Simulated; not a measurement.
# States layer by layer in MoSi₂N₄ monolayer

The density of states of MoSi₂N₄ monolayer, projected onto the atoms of each layer (PBE-D3(BJ), 18 × 18 k-points in the plane). Symbols along the top name the layers, the dashed line is the valence edge. The brightest or darkest 1 % of values share one colour.

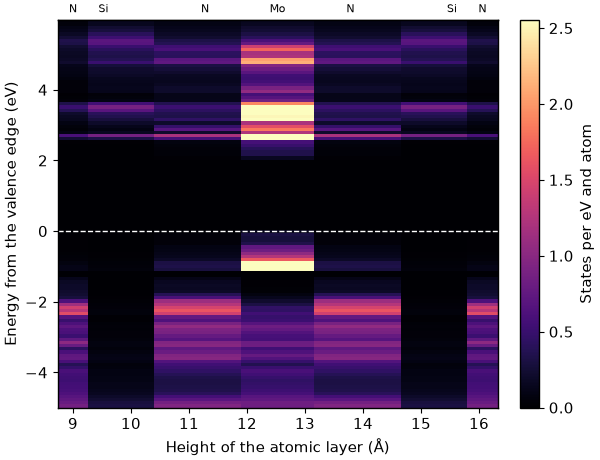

On this mesh of k-points the gap is 2.04 eV, and no layer has states in it. In the top 1 eV of the valence band the Mo layer at 12.5 Å has the most states per atom (1.08 per eV), in the lowest 1 eV of the conduction band the Mo layer at 12.5 Å (1.37). Whether such a sheet can be made isn't tested here.

Values given without a source come from calculations.

Cost of the run (SCF, bands and DOS, PBE-D3(BJ), Si2MoN4, 7 atoms, k-mesh 18×18×1, cutoff 420 eV): 26 s of wall time on 2 threads of Arm Neoverse V1, shared host.
